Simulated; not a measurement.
# Run report: TiAl₅, single-point calculation

System: TiAl₅ (P2/m, 12 atoms in the cell).
Method: DFT, PBE, plane waves, PAW.

The structure was built on a prototype by a generator; it need not be a known phase.

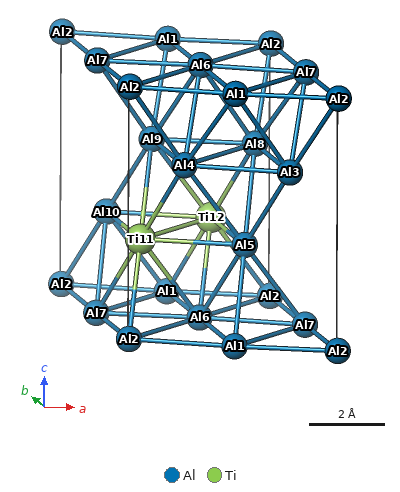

The structure (ball-and-stick view of the cell of the calculation, seen slightly off an axis; atoms are numbered from 1 in the order of the input). An atom can appear more than once, as a periodic image. Near neighbours in the periodic cell (some may lie outside the picture): Al has 11 Al at 2.80 to 2.99 Å and 1 Ti at 2.85 Å; Al has 10 Al at 2.80 to 2.98 Å and 2 Ti at 2.84 Å; Al has 8 Al at 2.80 to 2.88 Å and 4 Ti at 2.87 Å; Ti has 10 Al at 2.84 to 2.87 Å and 2 Ti at 2.80 Å.

## What the run reported

- outcome: refused by the program
- space group (tolerance 0.01 Å): P2/m (10)
- hardware: 4 threads of Intel Xeon @ 2.50GHz (Skylake/Cascade Lake), 192 GiB of memory available, shared host

## What went wrong

The input was spoiled on purpose: a keyword of another program (`basis.ENCUT`). The program refused the input: “YAML parse error: error: line 21 column 3: unknown field `ENCUT`, expected one of ecutwfc, ecutrho_ratio, smooth_cutoff_half_width, xc_grid, low_memory, fft_grid_basis, precision, gaussian, splines --> <input>:21:3 | 19 | basis: 20 | ecutwfc: 420 21 | ENCUT: 60 | ^ unknown field `ENCUT`, expected one of ecutwfc, …”

## Input file
```yaml
crystal:
  lattice:
    - [-4.042934, -4.064042, -0.079116]
    - [0.079177, 4.063955, 4.042788]
    - [-4.084372, 4.024097, -4.084386]
  atoms:
    - { symbol: Al, position: [0.5081175252, 0.9905855765, 0.9986126322] }
    - { symbol: Al, position: [0.0039135191, 0.994864612, 0.0025771973] }
    - { symbol: Al, position: [0.8288195211, 0.1699631009, 0.6633774538] }
    - { symbol: Al, position: [0.3245863681, 0.1742132112, 0.6673402158] }
    - { symbol: Al, position: [0.6663697153, 0.3324162511, 0.3329760179] }
    - { symbol: Al, position: [0.5039094596, 0.4948630389, 0.0025759367] }
    - { symbol: Al, position: [0.0081123082, 0.4905934767, 0.9986168348] }
    - { symbol: Al, position: [0.824593948, 0.6742061953, 0.6673367686] }
    - { symbol: Al, position: [0.3288231941, 0.6699648741, 0.6633768397] }
    - { symbol: Al, position: [0.1663712469, 0.8324177172, 0.3329767344] }
    - { symbol: Ti, position: [0.1663715384, 0.3324185938, 0.3329771641] }
    - { symbol: Ti, position: [0.6663718873, 0.8324191786, 0.3329758727] }
basis:
  ecutwfc: 420
  ENCUT: 60
kpoints:
  mp_grid: { grid: [7, 7, 5] }
hamiltonian:
  xc: pbe
scf:
  occupations: { method: gaussian, width: 0.1 }
  max_iter: 100
output:
  forces: true
  eigenvalues: true
  stress: true
```

Run as:
```bash
dft run input.yaml --threads 4 --pin off --max-ram 9216MiB --backend cpu --events-out ev --progress --plain --runs-dir out
```

## Log
```
Error: YAML parse error: error: line 21 column 3: unknown field `ENCUT`, expected one of ecutwfc, ecutrho_ratio, smooth_cutoff_half_width, xc_grid, low_memory, fft_grid_basis, precision, gaussian, splines
  --> <input>:21:3
   |
19 | basis:
20 |   ecutwfc: 420
21 |   ENCUT: 60
   |   ^ unknown field `ENCUT`, expected one of ecutwfc, ecutrho_ratio, smooth_cutoff_half_width, xc_grid, low_memory, fft_grid_basis, precision, gaussian, splines
22 | kpoints:
23 |   mp_grid: { grid: [7, 7, 5] }
   |
```

The run behind this (12 atoms in its input) lasted 0.04 s of wall time on 4 threads of Intel Xeon Platinum 8259CL (Skylake/Cascade Lake). The machine was shared, so the time is rough. The program was a development build.
